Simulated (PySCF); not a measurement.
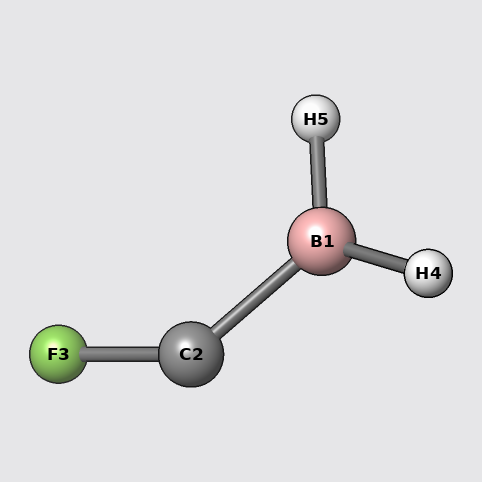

Charge 0, triplet. Computed geometry: GFN2-xTB optimisation. No frequency run is at hand to confirm it as a minimum. Properties computed with UKS B3LYP, pcH-1 on B C F H, non-relativistic (PySCF 2.14.0).

Give the isotropic hyperfine couplings (Fermi-contact term alone) of B1, C2, F3, H4, H5.

```json
{"atom": "B1", "isotope": "11B", "a_iso (MHz)": "32.9"}
{"atom": "C2", "isotope": "13C", "a_iso (MHz)": "201.0"}
{"atom": "F3", "isotope": "19F", "a_iso (MHz)": "212.9"}
{"atom": "H4", "isotope": "1H", "a_iso (MHz)": "1.0"}
{"atom": "H5", "isotope": "1H", "a_iso (MHz)": "48.7"}
```

The spin state was imposed, and no run here compares it with a lower spin, which may lie lower. The geometry is semi-empirical. Around B such bond lengths and angles can be off by a tenth of an ångström or more and by several degrees, and values that hang on the shape move with them.

Time and hardware: the PySCF run behind this (5 atoms in its input) needed 8.4 s of wall time on one thread (processor not recorded).
